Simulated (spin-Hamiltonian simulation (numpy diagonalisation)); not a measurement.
# Low-spin Co²⁺: resonance fields against angle

Each point is a computed resonance of low-spin Co²⁺ at 9.4 GHz for one direction of the field in the zy plane; larger points absorb more strongly. Spin S = 1/2; g⊥ = 2.5344 and g∥ = 2.0241; A⊥(⁵⁹Co) = 54.8 MHz and A∥(⁵⁹Co) = 284 MHz.

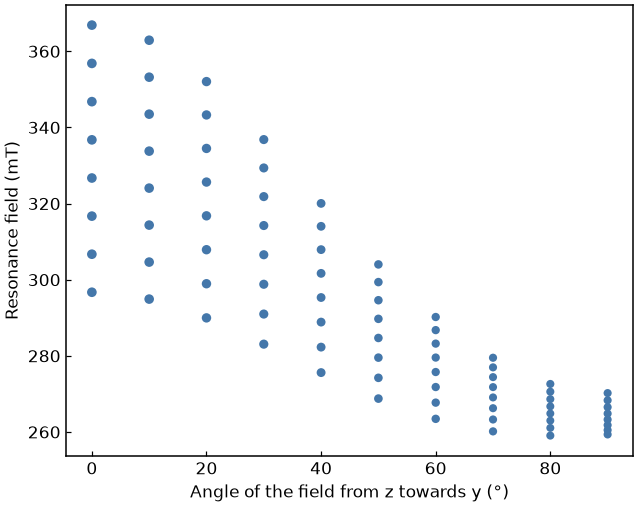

The ⁵⁹Co nucleus, with spin 7/2, splits the resonance into eight. With the field along z the lines run from 296.7 to 366.9 mT, so |A| = g μ_B ΔB/h = 284 MHz for a mean step of 10.02 mT. With the field along y the lines run from 259.3 to 270.2 mT, so |A| = g μ_B ΔB/h = 55.1 MHz for a mean step of 1.55 mT.
